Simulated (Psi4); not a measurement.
# SnH$_{2}$O$_{2}$F$_{2}$: single-point calculation

SnH$_{2}$O$_{2}$F$_{2}$, computed with B3LYP/def2-TZVPP, RKS, dispersion D4, core potentials def2 (Psi4 1.11).

The geometry was optimised with PBE0/def2-TZVP.

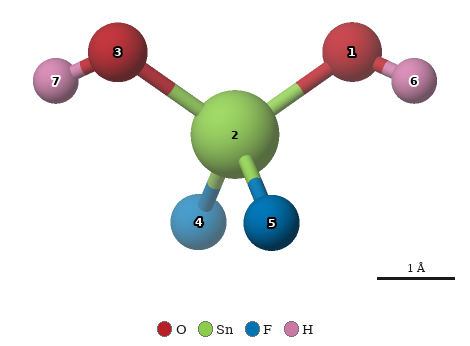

Fig. 1: The input geometry (ball-and-stick view, seen at a tilt; atoms are numbered from 1 in the order of the input). Sticks mark near contacts. Bond lengths as drawn: F–Sn 1.90 Å, H–O 0.96 Å and O–Sn 1.92 Å.

The input (calc.inp)
```
memory 5.5 GB

molecule {
  O     -1.272628     0.679027     1.115879
  Sn     0.001027    -0.064334    -0.116413
  O      1.749712    -0.201528     0.668800
  F     -0.489868    -1.798087    -0.715422
  F     -0.015785     1.021446    -1.674094
  H     -1.898962     1.267546     0.683023
  H      2.208535    -1.003647     0.400270
  symmetry c1
}

set basis def2-TZVPP
set scf_type df
set dft_radial_points 99
set dft_spherical_points 590

energy_value, wavefunction = energy("b3lyp-d4", return_wfn=True)
```

Launched with:
```bash
psi4 -i calc.inp -o calc.out -n 2
```

Log
```
Psi4 1.11 release

   => Loading Basis Set <=

    Name: DEF2-TZVPP
    Role: ORBITAL
    Keyword: BASIS

    !!!  WARNING: ECP capability is in beta. Please check occupations closely.  !!!

   => B3LYP-D4(BJ,EEQ)ATM: Empirical Dispersion <=

        a1 =       0.408680
        a2 =       4.538071
       alp =      16.000000
        s6 =       1.000000
        s8 =       2.029294
        s9 =       1.000000
        ga =       3.000000
        gc =       2.000000
        wf =       6.000000

         ---------------------------------------------------------
                                   SCF
                              RKS Reference
                        2 Threads,   5245 MiB Core
         ---------------------------------------------------------

  ==> Geometry <==

    Molecular point group: c1
    Full point group: C1

    Geometry (in Angstrom), charge = 0, multiplicity = 1:

       Center              X                  Y                   Z               Mass
    ------------   -----------------  -----------------  -----------------  -----------------
         O           -1.264600325659     0.754925211263     1.270735229386    15.994914619570
         SN           0.009054674341     0.011564211263     0.038443229386   119.902201630000
         O            1.757739674341    -0.125629788737     0.823656229386    15.994914619570
         F           -0.481840325659    -1.722188788737    -0.560565770614    18.998403162730
         F           -0.007757325659     1.097344211263    -1.519237770614    18.998403162730
         H           -1.890934325659     1.343444211263     0.837879229386     1.007825032230
         H            2.216562674341    -0.927748788737     0.555126229386     1.007825032230

  Running in c1 symmetry.

  Rotational constants: A =      0.09959  B =      0.09451  C =      0.09050 [cm^-1]
  Rotational constants: A =   2985.56144  B =   2833.22706  C =   2713.00482 [MHz]
  Nuclear repulsion =  307.178361770666754

  Charge       = 0
  Multiplicity = 1
  Electrons    = 58
  Nalpha       = 29
  Nbeta        = 29

  ==> Algorithm <==

  SCF Algorithm Type is DF.
  DIIS enabled.
  MOM disabled.
  Fractional occupation disabled.
  Guess Type is SAD.
  Energy threshold   = 1.00e-06
  Density threshold  = 1.00e-06
  Integral threshold = 1.00e-12

  ==> Primary Basis <==

  Basis Set: DEF2-TZVPP
    Blend: DEF2-TZVPP
    Number of shells: 72
    Number of basis functions: 202
    Number of Cartesian functions: 233
    Spherical Harmonics?: true
    Max angular momentum: 3

  Core potential: DEF2-TZVPP
    Number of shells: 4
    Number of ECP primitives: 18
    Number of ECP core electrons: 28
    Max angular momentum: 3

  ==> DFT Potential <==

   => LibXC <=

    Version 7.1.2

   => Composite Functional: B3LYP-D4BJEEQATM <=

    B3LYP-d4bjeeqatm Hyb-GGA Exchange-Correlation Functional

    Deriv               =              1
    GGA                 =           TRUE
    Meta                =          FALSE

    Exchange Hybrid     =           TRUE
    MP2 Hybrid          =          FALSE

   => Exchange Functionals <=

    0.0800   Slater exchange
    0.7200         Becke 88

   => Exact (HF) Exchange <=

    0.2000               HF

   => Correlation Functionals <=

    0.1900   Vosko, Wilk & Nusair (VWN5_RPA)
    0.8100   Lee, Yang & Parr

   => LibXC Density Thresholds  <==

    XC_HYB_GGA_XC_B3LYP:  1.00E-15

   => Molecular Quadrature <=

    Radial Scheme          =       TREUTLER
    Pruning Scheme         =           NONE
    Nuclear Scheme         =       TREUTLER

    Blocking Scheme        =         OCTREE
    BS radius alpha        =              1
    Pruning alpha          =              1
    Radial Points          =             99
    Spherical Points       =            590
    Total Points           =         392801
    Total Blocks           =           2871
    Max Points             =            256
    Max Functions          =            189
    Weights Tolerance      =       1.00E-15

   => Loading Basis Set <=

    Name: (DEF2-TZVPP AUX)
    Role: JKFIT
    Keyword: DF_BASIS_SCF

  ==> Integral Setup <==

  DFHelper Memory: AOs need 0.170 GiB; user supplied 2.438 GiB.
  SCF_SUBTYPE=INCORE selected. In-core MEM_DF algorithm will be used.
  Using in-core AOs.

  ==> MemDFJK: Density-Fitted J/K Matrices <==

    J tasked:                   Yes
    K tasked:                   Yes
    wK tasked:                   No
    Memory [MiB]:              2496
    Algorithm:                 Core
    Schwarz Cutoff:           1E-12
    Mask sparsity (%):       8.1267
    Fitting Condition:        1E-10

   => Auxiliary Basis Set <=

  Basis Set: (DEF2-TZVPP AUX)
    Blend: DEF2-UNIVERSAL-JKFIT
    Number of shells: 158
    Number of basis functions: 562
    Number of Cartesian functions: 721
    Spherical Harmonics?: true
    Max angular momentum: 5

  Cached 100.0% of DFT collocation blocks in 1.404 [GiB].

  Minimum eigenvalue in the overlap matrix is 1.8775379685E-03.
  Reciprocal condition number of the overlap matrix is 3.3866795319E-04.
    Using symmetric orthogonalization.

  ==> Pre-Iterations <==

  SCF Guess: Superposition of Atomic Densities via on-the-fly atomic UHF (no occupation information).

 WARNING: Atomic UHF is not converging! Try casting from a smaller basis or call Rob at CCMST.
   -------------------------
    Irrep   Nso     Nmo
   -------------------------
     A        202     202
   -------------------------
    Total     202     202
   -------------------------

  ==> Iterations <==

                           Total Energy        Delta E     RMS |[F,P]|

   @DF-RKS iter SAD:  -563.87916800444179   -5.63879e+02   0.00000e+00
   @DF-RKS iter   1:  -565.44908862525222   -1.56992e+00   6.24864e-03 DIIS/ADIIS
   @DF-RKS iter   2:  -564.32067434961618    1.12841e+00   1.03069e-02 DIIS/ADIIS
   @DF-RKS iter   3:  -565.94104675044537   -1.62037e+00   1.68308e-03 DIIS/ADIIS
   @DF-RKS iter   4:  -565.97632005295236   -3.52733e-02   6.70670e-04 DIIS/ADIIS
   @DF-RKS iter   5:  -565.98048148263695   -4.16143e-03   2.90310e-04 DIIS/ADIIS
   @DF-RKS iter   6:  -565.98152251664931   -1.04103e-03   3.28986e-05 DIIS
   @DF-RKS iter   7:  -565.98153851017787   -1.59935e-05   6.34431e-06 DIIS
   @DF-RKS iter   8:  -565.98153902129991   -5.11122e-07   9.57683e-07 DIIS
  Energy and wave function converged.

  ==> Post-Iterations <==

   Electrons on quadrature grid:
      Ntotal   =   58.0000007757 ; deviation = 7.757e-07

    Orbital Energies [Eh]
    ---------------------

    Doubly Occupied:

       1A    -24.668703     2A    -24.668658     3A    -19.167824
       4A    -19.167810     5A     -5.165455     6A     -3.508698
       7A     -3.507882     8A     -3.505787     9A     -1.188164
      10A     -1.179494    11A     -1.117192    12A     -1.099598
      13A     -1.091069    14A     -1.089244    15A     -1.060060
      16A     -1.002715    17A     -0.992418    18A     -0.581033
      19A     -0.509308    20A     -0.499836    21A     -0.456398
      22A     -0.435180    23A     -0.426567    24A     -0.416512
      25A     -0.411503    26A     -0.387483    27A     -0.380928
      28A     -0.359916    29A     -0.358960

    Virtual:

      30A     -0.105614    31A     -0.002100    32A      0.014807
      33A      0.016868    34A      0.052317    35A      0.095645
      36A      0.133040    37A      0.138684    38A      0.158883
      39A      0.178384    40A      0.239239    41A      0.242234
      42A      0.264026    43A      0.268675    44A      0.294593
      45A      0.373570    46A      0.398531    47A      0.470499
      48A      0.471308    49A      0.486146    50A      0.494266
      51A      0.509490    52A      0.542030    53A      0.570394
      54A      0.596583    55A      0.624188    56A      0.637721
      57A      0.642954    58A      0.653553    59A      0.661471
      60A      0.679260    61A      0.684421    62A      0.731599
      63A      0.757732    64A      0.775686    65A      0.786567
      66A      0.796398    67A      0.836456    68A      0.863489
      69A      0.890266    70A      0.902896    71A      0.926799
      72A      0.987388    73A      0.988218    74A      1.035752
      75A      1.062280    76A      1.077079    77A      1.083078
      78A      1.136217    79A      1.168764    80A      1.196746
      81A      1.224761    82A      1.227483    83A      1.281656
      84A      1.683716    85A      1.717193    86A      1.743250
      87A      1.755143    88A      1.809063    89A      1.809194
      90A      1.841244    91A      1.895176    92A      1.912236
      93A      1.982409    94A      1.987460    95A      1.999789
      96A      2.011667    97A      2.083494    98A      2.113887
      99A      2.125200   100A      2.143351   101A      2.173999
     102A      2.207144   103A      2.306777   104A      2.314811
     105A      2.415754   106A      2.437779   107A      2.477526
     108A      2.488784   109A      2.508370   110A      2.522006
     111A      2.604878   112A      2.637470   113A      2.661786
     114A      2.667070   115A      2.794281   116A      2.796514
     117A      3.010825   118A      3.125719   119A      3.200408
     120A      3.201193   121A      3.222208   122A      3.237785
     123A      3.239033   124A      3.254309   125A      3.265347
     126A      3.307489   127A      3.307514   128A      3.405042
     129A      3.436807   130A      3.572030   131A      3.594901
     132A      3.602904   133A      3.751161   134A      3.785453
     135A      3.938104   136A      3.961569   137A      3.977714
     138A      4.018108   139A      4.030863   140A      4.104068
     141A      4.111344   142A      4.159946   143A      4.222001
     144A      4.809054   145A      4.858145   146A      5.127592
     147A      5.140270   148A      5.152320   149A      5.167164
     150A      5.375462   151A      5.391353   152A      5.405444
     153A      5.416905   154A      6.326436   155A      6.340019
     156A      6.409636   157A      6.419382   158A      6.419770
     159A      6.457338   160A      6.547271   161A      6.551494
     162A      6.593678   163A      6.603811   164A      6.730662
     165A      6.733774   166A      6.854852   167A      6.858435
     168A      6.863239   169A      6.870691   170A      6.870893
     171A      6.872517   172A      6.872615   173A      6.884461
     174A      6.887512   175A      6.888885   176A      6.889711
     177A      6.903676   178A      6.905945   179A      6.908348
     180A      7.085186   181A      7.096593   182A      7.282404
     183A      7.322127   184A      8.265626   185A      8.273711
     186A      8.281502   187A      8.307165   188A      8.443323
     189A      8.449566   190A      8.458908   191A      8.477446
     192A      8.693173   193A      8.701067   194A     36.582065
     195A     36.892907   196A     36.944000   197A     37.021472
     198A     43.497107   199A     43.534352   200A     56.794498
     201A     56.895068   202A    112.895416

    Final Occupation by Irrep:
              A
    DOCC [    29 ]
    NA   [    29 ]
    NB   [    29 ]

  @DF-RKS Final Energy:  -565.98153902129991

   => Energetics <=

    Nuclear Repulsion Energy =            307.1783617706667542
    One-Electron Energy =               -1476.4968482101646714
    Two-Electron Energy =                 649.6195980057610768
    DFT Exchange-Correlation Energy =     -46.2748004371772907
    Empirical Dispersion Energy =          -0.0078501503857026
    VV10 Nonlocal Energy =                  0.0000000000000000
    Total Energy =                       -565.9815390212999091

Computation Completed

Properties will be evaluated at   0.000000,   0.000000,   0.000000 [a0]

Properties computed using the SCF density matrix

 Multipole Moments:

 ------------------------------------------------------------------------------------
     Multipole            Electronic (a.u.)      Nuclear  (a.u.)        Total (a.u.)
 ------------------------------------------------------------------------------------

 L = 1.  Multiply by 2.5417464519 to convert [e a0] to [Debye]
 Dipole X            :         -0.0749964            0.1201244            0.0451280
 Dipole Y            :         -0.0949834            0.1528226            0.0578392
 Dipole Z            :         -0.3233845            0.5209149            0.1975304
 Magnitude           :                                                    0.2107135

 ------------------------------------------------------------------------------------

	total time  =         19 seconds =       0.32 minutes

    Psi4 run time: 0:00:18.60
```

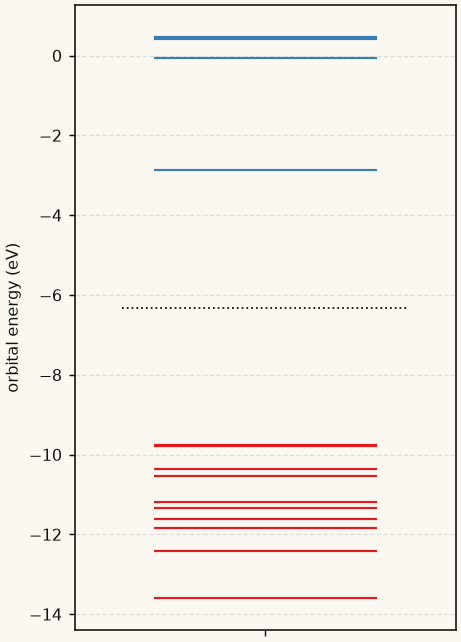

Fig. 2: Orbital energies near the frontier; the dotted line parts filled from empty levels, and levels within 0.02 eV of each other stand side by side. Highest filled −9.77 eV, lowest empty −2.87 eV, 6.90 eV apart.

Results in brief

```json
{"quantity": "outcome", "value": "converged"}
{"quantity": "total energy", "value": "−565.981539 hartree"}
{"quantity": "dispersion energy", "value": "−0.007850 hartree"}
{"quantity": "basis functions", "value": "202"}
{"quantity": "HOMO", "value": "−9.77 eV"}
{"quantity": "LUMO", "value": "−2.87 eV"}
{"quantity": "dipole moment", "value": "0.54 D"}
{"quantity": "hardware", "value": "2 threads of AMD EPYC (Zen 3), 32 GiB of memory available, shared host"}
{"quantity": "wall time", "value": "21 s (CPU time 61 s)"}
{"quantity": "peak memory", "value": "1.9 GiB"}
```
